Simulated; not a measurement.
```sh
dft run in.yaml --threads 2 --pin off --events-out ev --progress --plain --max-ram 4352MiB
```

```yaml
crystal:
  periodic: [false, false, false]
  atoms:
    - {symbol: B, position_ang: [-0.402186, -0.775377, -0.340081]}
    - {symbol: Al, position_ang: [-0.096938, 1.282813, -0.410195]}
    - {symbol: C, position_ang: [-0.584515, -2.147992, -0.311134]}
    - {symbol: F, position_ang: [-1.146054, 2.216887, 0.464407]}
    - {symbol: H, position_ang: [0.921874, 2.002492, -1.375149]}
    - {symbol: H, position_ang: [1.511538, 1.670113, 1.213739]}
    - {symbol: H, position_ang: [1.310406, 0.960363, 1.376556]}
    - {symbol: H, position_ang: [-1.314726, -2.631904, 0.333289]}
    - {symbol: H, position_ang: [-0.011080, -2.829872, -0.934969]}
basis:
  gaussian: {orbitals: def2-TZVPP}
hamiltonian: {xc: pbe, dispersion: d4}
```

Work out the structure from the coordinates.

It has 9 atoms: 1 carbon, 5 hydrogen, 1 aluminium, 1 boron and 1 fluorine (CH5AlBF). Judged by distances it falls into 2 fragments: CH3AlBF, H2. This geometry has C1 symmetry. Coordination: 1 B linear; 1 Al trigonal planar; 1 C trigonal planar.

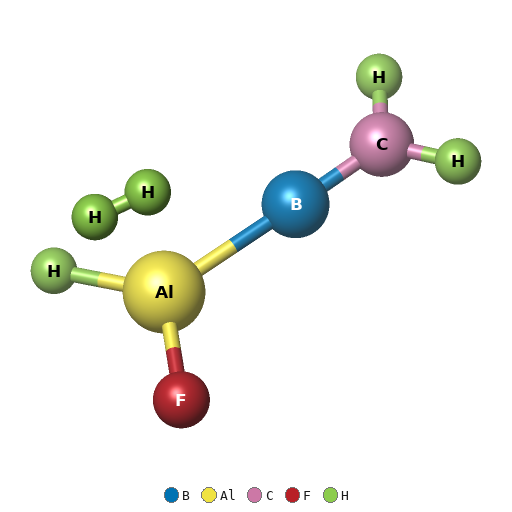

Time and hardware: a run of the PBE-D4/def2-TZVPP calculation behind this (9 atoms in its input) needed 1.9 s of wall time on 2 threads of Arm Neoverse V2. The host was shared, and the program was a development build.
